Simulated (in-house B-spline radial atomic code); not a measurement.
All numbers are computed, not measured: scalar-relativistic (spin-free one-electron X2C) PW91, spin-polarised, spherical fractional occupations, Fermi nucleus, basis-set limit (an in-house B-spline radial code). The occupation of the 4f shell is varied from Yb⁵⁺ ([Xe] 4f11 (high spin)) to Yb⁴⁺ ([Xe] 4f12 (high spin)), with spherical fractional occupations. Wanted, and plotted below: the total energy less the straight line between the end points, and the eigenvalue of 4f↓ (the dashed line is minus the energy to take the whole electron out).

The curve is convex (below the straight line), with the largest deviation among the points computed, −2.86 eV, at 0.5. The end points differ by 67.6 eV, the energy to take the electron out. The eigenvalue, which is the slope of the energy (Janak's theorem), moves from −79.2 eV at 0 to −56.3 eV at 1; for a straight line it would stay constant, and a parabola would sag by an eighth of this change, scaled to a whole electron, 2.86 eV. Convexity is the mark of the delocalisation error, which puts fractional charges too low; for p, d and f shells the spherical spreading of the fraction adds to it.

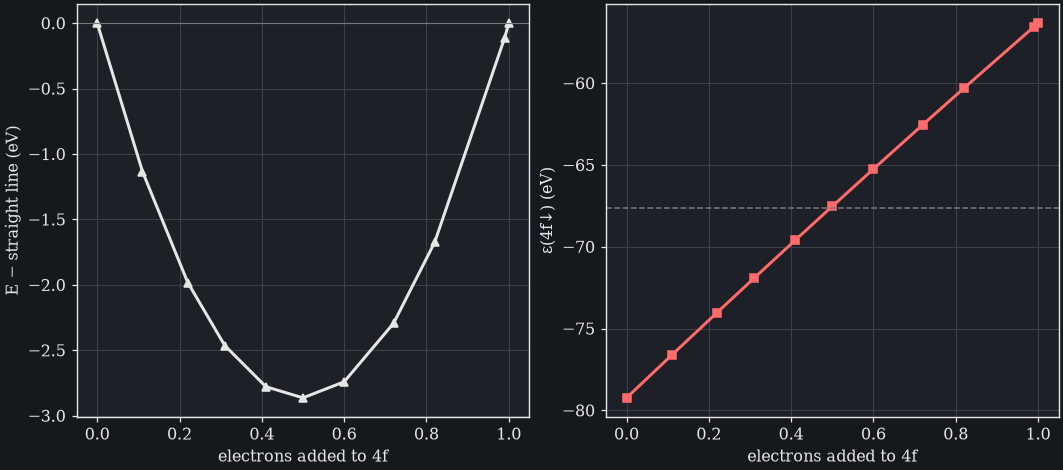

Cost: 11 timed runs behind this took 0.31 to 0.51 s of wall time each (median 0.32 s), on one thread (processor not recorded).
